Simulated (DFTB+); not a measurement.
**C4H7N (isopropyl isocyanide): a chain of runs**

We compute the energy (DFTB2), then the energy (DFTB2), then a single-point energy (DFTB2) of C4H7N (isopropyl isocyanide). The setting varied is the electronic temperature. 

The results are computed with DFTB+ 25.1.

5 further runs of the same task are left out: 5 set aside as unsound or not needed.

## (1) The molecule

C4H7N: 12 atoms, total charge 0, spin state singlet. As SMILES, `[C-]#[N+]C(C)C`. The shape is that of a GFN2-xTB optimisation.

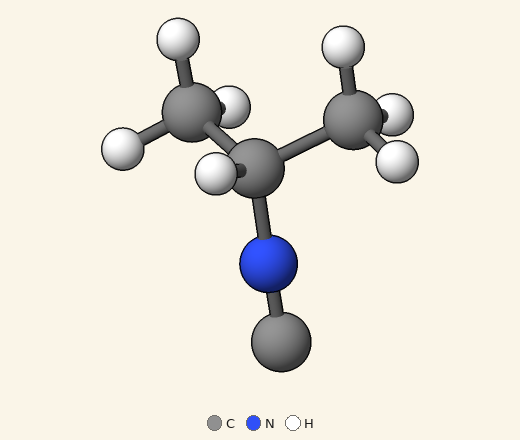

The structure, seen from a chosen angle (carbon grey, nitrogen blue, hydrogen white).

## (2) The energy at DFTB2 (electronic temperature 10 K, filling Fermi) (run 1)

The input, dftb_in.hsd:

```
# DFTB2 single point
Geometry = {
  TypeNames = {
    "C" "N" "H"
  }
  TypesAndCoordinates [Angstrom] = {
    1 2.043290 -0.335910 1.730980
    2 1.191510 0.017380 1.023420
    1 0.156870 0.415330 0.158350
    1 -1.168550 -0.159720 0.657540
    1 0.477190 -0.050110 -1.262030
    3 0.116820 1.512910 0.186460
    3 -1.136220 -1.247100 0.641430
    3 -1.980880 0.177310 0.018670
    3 -1.364850 0.164960 1.676890
    3 0.528430 -1.136160 -1.298440
    3 -0.297180 0.288600 -1.945340
    3 1.433570 0.352520 -1.587940
  }
}

Hamiltonian = DFTB {
  SCC = Yes
  SlaterKosterFiles = Type2FileNames {
    Prefix = "slakos/"
    Separator = ""
    Suffix = ".spl"
    LowerCaseTypeName = Yes
  }
  MaxAngularMomentum = {
    C = "p"
    N = "p"
    H = "s"
  }
  Charge = 0
  Filling = Fermi {
    Temperature [Kelvin] = 10
  }
}

Options = {
  WriteResultsTag = Yes
}

ParserOptions = {
  ParserVersion = 14
}
```

Launch:

```
$ dftb+ > run.log
```

Log:

```text
|  DFTB+ development version (commit: a23bfb2)

Reading input file 'dftb_in.hsd'
Parser version: 14

--------------------------------------------------------------------------------
Reading SK-files:
./slakos/cc.spl
./slakos/cn.spl
./slakos/ch.spl
./slakos/nn.spl
./slakos/nh.spl
./slakos/hh.spl
Done.

Processed input in HSD format written to 'dftb_pin.hsd'

Starting initialization...
--------------------------------------------------------------------------------
OpenMP threads:              1
Chosen random seed:          1841921
Current stacksize:           unlimited
Mode:                        Static calculation
Self consistent charges:     Yes
SCC-tolerance:                 0.100000E-04
Max. scc iterations:                    100
Shell resolved Hubbard:      No
Spin polarisation:           No
Nr. of up electrons:            14.000000
Nr. of down electrons:          14.000000
Periodic boundaries:         No
Electronic solver:           Relatively robust
Mixer:                       Broyden mixer
Mixing parameter:                  0.200000
Nr. of chrg. vec. in memory:            100
Max. SCC-cycles:                        100
Electronic temperature:              0.316682E-04 H      0.861734E-03 eV
Initial charges:             Set automatically (system chrg:   0.000E+00)
Included shells:             C:  s, p
                             N:  s, p
                             H:  s
Extra options:
                             Mulliken analysis

--------------------------------------------------------------------------------

***  Geometry step: 0

 iSCC Total electronic   Diff electronic      SCC error
    1   -0.12298197E+02    0.00000000E+00    0.56360904E+00
    2   -0.12310777E+02   -0.12298197E+02    0.30404715E+00
    3   -0.12315483E+02   -0.12580231E-01    0.89491565E-01
    4   -0.12315759E+02   -0.47061507E-02    0.14721761E-01
    5   -0.12315773E+02   -0.27581397E-03    0.52748496E-02
    6   -0.12315775E+02   -0.13706482E-04    0.62121086E-03
    7   -0.12315775E+02   -0.19097780E-05    0.40863208E-03
    8   -0.12315775E+02   -0.30556565E-07    0.24683421E-04
    9   -0.12315775E+02   -0.11081617E-07    0.11835196E-04
   10   -0.12315775E+02   -0.62499339E-10    0.30689965E-06

Total Energy:                      -11.8718361481 H         -323.0491 eV
Extrapolated to 0K:                -11.8718361481 H         -323.0491 eV
Total Mermin free energy:          -11.8718361481 H         -323.0491 eV
Force related energy:              -11.8718361481 H         -323.0491 eV

--------------------------------------------------------------------------------
--------------------------------------------------------------------------------
SCC                                    +       0.02 ( 92.4%)       0.47 ( 99.6%)
--------------------------------------------------------------------------------
Missing                                +       0.00 (  7.6%)       0.00 (  0.4%)
Total                                  =       0.02 (100.0%)       0.47 (100.0%)
--------------------------------------------------------------------------------
```

detailed.out:

```text
Fermi distribution function

Calculation with static geometry

********************************************************************************
 iSCC Total electronic   Diff electronic      SCC error
   10   -0.12315775E+02   -0.62499339E-10    0.30689965E-06
********************************************************************************

 Total charge:    -0.00000000

 Atomic gross charges (e)
 Atom           Charge
    1      -0.26534584
    2       0.06921399
    3       0.11185264
    4      -0.20687260
    5      -0.20687378
    6       0.05681074
    7       0.07703058
    8       0.06764749
    9       0.07588144
   10       0.07708367
   11       0.06770344
   12       0.07586823

Nr. of electrons (up):     28.00000000
Atom populations (up)
 Atom       Population
    1       4.26534584
    2       4.93078601
    3       3.88814736
    4       4.20687260
    5       4.20687378
    6       0.94318926
    7       0.92296942
    8       0.93235251
    9       0.92411856
   10       0.92291633
   11       0.93229656
   12       0.92413177

[... 50 lines left out ...]
Fermi level:                        -0.1350693804 H           -3.6754 eV
Band energy:                       -12.2420341110 H         -333.1227 eV
TS:                                  0.0000000000 H            0.0000 eV
Band free energy (E-TS):           -12.2420341110 H         -333.1227 eV
Extrapolated E(0K):                -12.2420341110 H         -333.1227 eV
Input / Output electrons (q):     28.0000000000     28.0000000000

Energy H0:                         -12.3259139294 H         -335.4052 eV
Energy SCC:                          0.0101393214 H            0.2759 eV
Total Electronic energy:           -12.3157746080 H         -335.1293 eV
Repulsive energy:                    0.4439384599 H           12.0802 eV
Total energy:                      -11.8718361481 H         -323.0491 eV
Extrapolated to 0:                 -11.8718361481 H         -323.0491 eV
Total Mermin free energy:          -11.8718361481 H         -323.0491 eV
Force related energy:              -11.8718361481 H         -323.0491 eV

Non-constrained calculation

SCC converged

Dipole moment:   -0.92260184    0.28969637   -0.77377861 au
Dipole moment:   -2.34502015    0.73633478   -1.96674921 Debye
```

It wrote band.out:

```text
 KPT            1  SPIN            1  KWEIGHT    1.0000000000000000     
     1    -21.6957  2.00000
     2    -18.4107  2.00000
     3    -16.1049  2.00000
     4    -14.9484  2.00000
     5    -12.1722  2.00000
     6    -11.0896  2.00000
     7    -10.6031  2.00000
     8     -9.6340  2.00000
     9     -9.4897  2.00000
    10     -9.2539  2.00000
    11     -9.0819  2.00000
    12     -8.1303  2.00000
    13     -8.0003  2.00000
    14     -7.9467  2.00000
    15      0.5958  0.00000
    16      0.6062  0.00000
    17      7.2341  0.00000
    18      7.6322  0.00000
    19      8.3004  0.00000
    20      9.2733  0.00000
    21     10.5774  0.00000
    22     10.7014  0.00000
    23     11.8177  0.00000
    24     14.3234  0.00000
    25     15.3328  0.00000
    26     16.1033  0.00000
    27     50.1960  0.00000
```

Run time: 0.61 s. Hardware: 1 thread of Intel Xeon at 2.50GHz (Skylake/Cascade Lake), shared host.

## (3) A single-point energy at DFTB2 (filling Fermi) (run 2)

The input, dftb_in.hsd:

```
# DFTB2 single point
Geometry = GenFormat {
  12 C
  C N H
     1  1      2.043290     -0.335910      1.730980
     2  2      1.191510      0.017380      1.023420
     3  1      0.156870      0.415330      0.158350
     4  1     -1.168550     -0.159720      0.657540
     5  1      0.477190     -0.050110     -1.262030
     6  3      0.116820      1.512910      0.186460
     7  3     -1.136220     -1.247100      0.641430
     8  3     -1.980880      0.177310      0.018670
     9  3     -1.364850      0.164960      1.676890
    10  3      0.528430     -1.136160     -1.298440
    11  3     -0.297180      0.288600     -1.945340
    12  3      1.433570      0.352520     -1.587940
}

Hamiltonian = DFTB {
  SCC = Yes
  SlaterKosterFiles = Type2FileNames {
    Prefix = "slakos/"
    Separator = ""
    Suffix = ".spl"
    LowerCaseTypeName = Yes
  }
  MaxAngularMomentum = {
    C = "p"
    N = "p"
    H = "s"
  }
  Filling = Fermi {
    Temperature [Kelvin] = 300
  }
}

Options = {
  WriteResultsTag = Yes
}

InputVersion = 25.1
```

Launch:

```
$ dftb+ > output.log
```

Log:

```text
|  DFTB+ development version (commit: a23bfb2)

Reading input file 'dftb_in.hsd'
Parser version: 14

--------------------------------------------------------------------------------
Reading SK-files:
./slakos/cc.spl
./slakos/cn.spl
./slakos/ch.spl
./slakos/nn.spl
./slakos/nh.spl
./slakos/hh.spl
Done.

Processed input in HSD format written to 'dftb_pin.hsd'

Starting initialization...
--------------------------------------------------------------------------------
OpenMP threads:              1
Chosen random seed:          1842682
Current stacksize:           unlimited
Mode:                        Static calculation
Self consistent charges:     Yes
SCC-tolerance:                 0.100000E-04
Max. scc iterations:                    100
Shell resolved Hubbard:      No
Spin polarisation:           No
Nr. of up electrons:            14.000000
Nr. of down electrons:          14.000000
Periodic boundaries:         No
Electronic solver:           Relatively robust
Mixer:                       Broyden mixer
Mixing parameter:                  0.200000
Nr. of chrg. vec. in memory:            100
Max. SCC-cycles:                        100
Electronic temperature:              0.950045E-03 H      0.258520E-01 eV
[... 1 set-up line as earlier in the session ...]
Included shells:             C:  s, p
                             N:  s, p
                             H:  s
Extra options:
                             Mulliken analysis

--------------------------------------------------------------------------------

***  Geometry step: 0

 iSCC Total electronic   Diff electronic      SCC error
    1   -0.12298197E+02    0.00000000E+00    0.56360904E+00
    2   -0.12310777E+02   -0.12298197E+02    0.30404715E+00
    3   -0.12315483E+02   -0.12580231E-01    0.89491565E-01
    4   -0.12315759E+02   -0.47061507E-02    0.14721761E-01
    5   -0.12315773E+02   -0.27581397E-03    0.52748496E-02
    6   -0.12315775E+02   -0.13706482E-04    0.62121086E-03
    7   -0.12315775E+02   -0.19097780E-05    0.40863208E-03
    8   -0.12315775E+02   -0.30556565E-07    0.24683421E-04
    9   -0.12315775E+02   -0.11081617E-07    0.11835196E-04
   10   -0.12315775E+02   -0.62499339E-10    0.30689965E-06

Total Energy:                      -11.8718361481 H         -323.0491 eV
Extrapolated to 0K:                -11.8718361481 H         -323.0491 eV
Total Mermin free energy:          -11.8718361481 H         -323.0491 eV
Force related energy:              -11.8718361481 H         -323.0491 eV

--------------------------------------------------------------------------------
--------------------------------------------------------------------------------
SCC                                    +       0.02 ( 88.9%)       0.44 ( 99.3%)
--------------------------------------------------------------------------------
Missing                                +       0.00 ( 11.1%)       0.00 (  0.7%)
Total                                  =       0.02 (100.0%)       0.44 (100.0%)
--------------------------------------------------------------------------------
```

detailed.out:

```text
Fermi distribution function

Calculation with static geometry

********************************************************************************
 iSCC Total electronic   Diff electronic      SCC error
   10   -0.12315775E+02   -0.62499339E-10    0.30689965E-06
********************************************************************************

 Total charge:    -0.00000000

 Atomic gross charges (e)
 Atom           Charge
    1      -0.26534584
    2       0.06921399
    3       0.11185264
    4      -0.20687260
    5      -0.20687378
    6       0.05681074
    7       0.07703058
    8       0.06764749
    9       0.07588144
   10       0.07708367
   11       0.06770344
   12       0.07586823

Nr. of electrons (up):     28.00000000
Atom populations (up)
 Atom       Population
    1       4.26534584
    2       4.93078601
    3       3.88814736
    4       4.20687260
    5       4.20687378
    6       0.94318926
    7       0.92296942
    8       0.93235251
    9       0.92411856
   10       0.92291633
   11       0.93229656
   12       0.92413177

[... 50 lines left out ...]
Fermi level:                        -0.1350693804 H           -3.6754 eV
Band energy:                       -12.2420341110 H         -333.1227 eV
TS:                                  0.0000000000 H            0.0000 eV
Band free energy (E-TS):           -12.2420341110 H         -333.1227 eV
Extrapolated E(0K):                -12.2420341110 H         -333.1227 eV
Input / Output electrons (q):     28.0000000000     28.0000000000

Energy H0:                         -12.3259139294 H         -335.4052 eV
Energy SCC:                          0.0101393214 H            0.2759 eV
Total Electronic energy:           -12.3157746080 H         -335.1293 eV
Repulsive energy:                    0.4439384599 H           12.0802 eV
Total energy:                      -11.8718361481 H         -323.0491 eV
Extrapolated to 0:                 -11.8718361481 H         -323.0491 eV
Total Mermin free energy:          -11.8718361481 H         -323.0491 eV
Force related energy:              -11.8718361481 H         -323.0491 eV

Non-constrained calculation

SCC converged

Dipole moment:   -0.92260184    0.28969637   -0.77377861 au
Dipole moment:   -2.34502015    0.73633478   -1.96674921 Debye
```

It wrote band.out:

```text
 KPT            1  SPIN            1  KWEIGHT    1.0000000000000000     
     1    -21.6957  2.00000
     2    -18.4107  2.00000
     3    -16.1049  2.00000
     4    -14.9484  2.00000
     5    -12.1722  2.00000
     6    -11.0896  2.00000
     7    -10.6031  2.00000
     8     -9.6340  2.00000
     9     -9.4897  2.00000
    10     -9.2539  2.00000
    11     -9.0819  2.00000
    12     -8.1303  2.00000
    13     -8.0003  2.00000
    14     -7.9467  2.00000
    15      0.5958  0.00000
    16      0.6062  0.00000
    17      7.2341  0.00000
    18      7.6322  0.00000
    19      8.3004  0.00000
    20      9.2733  0.00000
    21     10.5774  0.00000
    22     10.7014  0.00000
    23     11.8177  0.00000
    24     14.3234  0.00000
    25     15.3328  0.00000
    26     16.1033  0.00000
    27     50.1960  0.00000
```

Wall time 0.69 s (1 thread of Intel Xeon at 2.50GHz (Skylake/Cascade Lake), shared host).

## (4) A single-point energy at DFTB2 (electronic temperature 1000 K, filling Fermi) (run 3)

Edit dftb_in.hsd of step 3 so:

```diff
@@ -1,2 +1 @@
-# DFTB2 single point
 Geometry = GenFormat {
@@ -26,3 +25,3 @@
   }
-  MaxAngularMomentum = {
+  MaxAngularMomentum {
     C = "p"
@@ -32,3 +31,3 @@
   Filling = Fermi {
-    Temperature [Kelvin] = 300
+    Temperature [Kelvin] = 1000
   }
@@ -36,3 +35,3 @@
 
-Options = {
+Options {
   WriteResultsTag = Yes
@@ -40,2 +39,4 @@
 
-InputVersion = 25.1
+ParserOptions {
+  ParserVersion = 14
+}
```

Launch:

```
$ dftb+ > run.log
```

Log:

```text
|  DFTB+ development version (commit: a23bfb2)

Reading input file 'dftb_in.hsd'
Parser version: 14

--------------------------------------------------------------------------------
Reading SK-files:
./slakos/cc.spl
./slakos/cn.spl
./slakos/ch.spl
./slakos/nn.spl
./slakos/nh.spl
./slakos/hh.spl
Done.

Processed input in HSD format written to 'dftb_pin.hsd'

Starting initialization...
--------------------------------------------------------------------------------
OpenMP threads:              1
Chosen random seed:          1843427
Current stacksize:           unlimited
Mode:                        Static calculation
Self consistent charges:     Yes
SCC-tolerance:                 0.100000E-04
Max. scc iterations:                    100
Shell resolved Hubbard:      No
Spin polarisation:           No
Nr. of up electrons:            14.000000
Nr. of down electrons:          14.000000
Periodic boundaries:         No
Electronic solver:           Relatively robust
Mixer:                       Broyden mixer
Mixing parameter:                  0.200000
Nr. of chrg. vec. in memory:            100
Max. SCC-cycles:                        100
Electronic temperature:              0.316682E-02 H      0.861734E-01 eV
[... 1 set-up line as earlier in the session ...]
Included shells:             C:  s, p
                             N:  s, p
                             H:  s
Extra options:
                             Mulliken analysis

--------------------------------------------------------------------------------

***  Geometry step: 0

 iSCC Total electronic   Diff electronic      SCC error
    1   -0.12298197E+02    0.00000000E+00    0.56360904E+00
    2   -0.12310777E+02   -0.12298197E+02    0.30404715E+00
    3   -0.12315483E+02   -0.12580231E-01    0.89491565E-01
    4   -0.12315759E+02   -0.47061507E-02    0.14721761E-01
    5   -0.12315773E+02   -0.27581397E-03    0.52748496E-02
    6   -0.12315775E+02   -0.13706482E-04    0.62121086E-03
    7   -0.12315775E+02   -0.19097780E-05    0.40863208E-03
    8   -0.12315775E+02   -0.30556565E-07    0.24683421E-04
    9   -0.12315775E+02   -0.11081617E-07    0.11835196E-04
   10   -0.12315775E+02   -0.62499339E-10    0.30689965E-06

Total Energy:                      -11.8718361481 H         -323.0491 eV
Extrapolated to 0K:                -11.8718361481 H         -323.0491 eV
Total Mermin free energy:          -11.8718361481 H         -323.0491 eV
Force related energy:              -11.8718361481 H         -323.0491 eV

--------------------------------------------------------------------------------
--------------------------------------------------------------------------------
SCC                                    +       0.02 ( 89.6%)       0.35 ( 99.4%)
--------------------------------------------------------------------------------
Missing                                +       0.00 ( 10.4%)       0.00 (  0.6%)
Total                                  =       0.02 (100.0%)       0.35 (100.0%)
--------------------------------------------------------------------------------
```

detailed.out:

```text
Fermi distribution function

Calculation with static geometry

********************************************************************************
 iSCC Total electronic   Diff electronic      SCC error
   10   -0.12315775E+02   -0.62499339E-10    0.30689965E-06
********************************************************************************

 Total charge:    -0.00000000

 Atomic gross charges (e)
 Atom           Charge
    1      -0.26534584
    2       0.06921399
    3       0.11185264
    4      -0.20687260
    5      -0.20687378
    6       0.05681074
    7       0.07703058
    8       0.06764749
    9       0.07588144
   10       0.07708367
   11       0.06770344
   12       0.07586823

Nr. of electrons (up):     28.00000000
Atom populations (up)
 Atom       Population
    1       4.26534584
    2       4.93078601
    3       3.88814736
    4       4.20687260
    5       4.20687378
    6       0.94318926
    7       0.92296942
    8       0.93235251
    9       0.92411856
   10       0.92291633
   11       0.93229656
   12       0.92413177

[... 50 lines left out ...]
Fermi level:                        -0.1350693804 H           -3.6754 eV
Band energy:                       -12.2420341110 H         -333.1227 eV
TS:                                  0.0000000000 H            0.0000 eV
Band free energy (E-TS):           -12.2420341110 H         -333.1227 eV
Extrapolated E(0K):                -12.2420341110 H         -333.1227 eV
Input / Output electrons (q):     28.0000000000     28.0000000000

Energy H0:                         -12.3259139294 H         -335.4052 eV
Energy SCC:                          0.0101393214 H            0.2759 eV
Total Electronic energy:           -12.3157746080 H         -335.1293 eV
Repulsive energy:                    0.4439384599 H           12.0802 eV
Total energy:                      -11.8718361481 H         -323.0491 eV
Extrapolated to 0:                 -11.8718361481 H         -323.0491 eV
Total Mermin free energy:          -11.8718361481 H         -323.0491 eV
Force related energy:              -11.8718361481 H         -323.0491 eV

Non-constrained calculation

SCC converged

Dipole moment:   -0.92260184    0.28969637   -0.77377861 au
Dipole moment:   -2.34502015    0.73633478   -1.96674921 Debye
```

It wrote band.out:

```text
 KPT            1  SPIN            1  KWEIGHT    1.0000000000000000     
     1    -21.6957  2.00000
     2    -18.4107  2.00000
     3    -16.1049  2.00000
     4    -14.9484  2.00000
     5    -12.1722  2.00000
     6    -11.0896  2.00000
     7    -10.6031  2.00000
     8     -9.6340  2.00000
     9     -9.4897  2.00000
    10     -9.2539  2.00000
    11     -9.0819  2.00000
    12     -8.1303  2.00000
    13     -8.0003  2.00000
    14     -7.9467  2.00000
    15      0.5958  0.00000
    16      0.6062  0.00000
    17      7.2341  0.00000
    18      7.6322  0.00000
    19      8.3004  0.00000
    20      9.2733  0.00000
    21     10.5774  0.00000
    22     10.7014  0.00000
    23     11.8177  0.00000
    24     14.3234  0.00000
    25     15.3328  0.00000
    26     16.1033  0.00000
    27     50.1960  0.00000
```

Wall time 0.58 s (1 thread of Intel Xeon at 2.50GHz (Skylake/Cascade Lake), shared host).

## (5) Summary of results

| quantity | value |
| --- | --- |
| run 1, DFTB2: total energy | -11.87184 Eh |
| run 1, DFTB2: dipole moment | 3.15 D |

**Reading.** The dipole (run 1, DFTB2) comes from point charges on the atoms alone, without atomic dipoles, so it is partial. Mulliken charges (run 1, DFTB2) run from -0.27 on C1 to +0.11 on C3. The dipole (run 2, DFTB2) comes from point charges on the atoms alone, without atomic dipoles, so it is partial. Mulliken charges (run 2, DFTB2) run from -0.27 on C1 to +0.11 on C3. The dipole (run 3, DFTB2) comes from point charges on the atoms alone, without atomic dipoles, so it is partial. Mulliken charges (run 3, DFTB2) run from -0.27 on C1 to +0.11 on C3.
